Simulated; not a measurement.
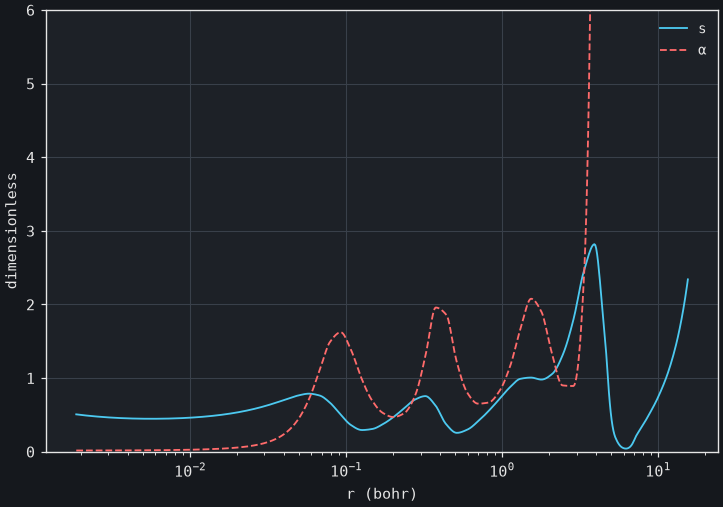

A free Co atom; electrons: [Ne] 3s2 3p4 3d7 4s2 4f2. Level of theory: scalar-relativistic Kohn-Sham, LDA (Slater exchange, Perdew-Wang correlation), spin-unpolarised, spherical densities, point nucleus. Computed with the in-house radial solver.

```
Z 27
configuration [Ne] 3s2 3p4 3d7 4s2 4f2 4p0 5s0
relativity scalar-relativistic
functional lda,pw
spin unpolarised
nucleus point
c 137.035999084
```

Launched within a batch that task.json describes:
```bash
python run_ks.py task.json out
```

The plot shows the reduced density gradient s and the kinetic indicator α = (τ − τW)/τunif, the ingredients of GGAs and meta-GGAs.

Q: Describe it and give its main numbers.

Answer: s starts near 0.51 at the inner end, has maxima between the shells at r = 0.057 bohr (0.79), 0.32 bohr (0.75), 1.5 bohr (1.01) and 3.9 bohr (2.82), and grows in the tail, to 2.3 at 16 bohr. α peaks at r = 0.092 bohr (1.6), 0.37 bohr (2.0), 1.5 bohr (2.1) and 4.6 bohr (24.8), where shells overlap, and is small where one s orbital dominates. In the tail α rises again, to 10.3 at the end, as it does where the highest occupied level has l > 0.

Cost: the run behind this took 0.1 s of wall time on one thread (processor not recorded).
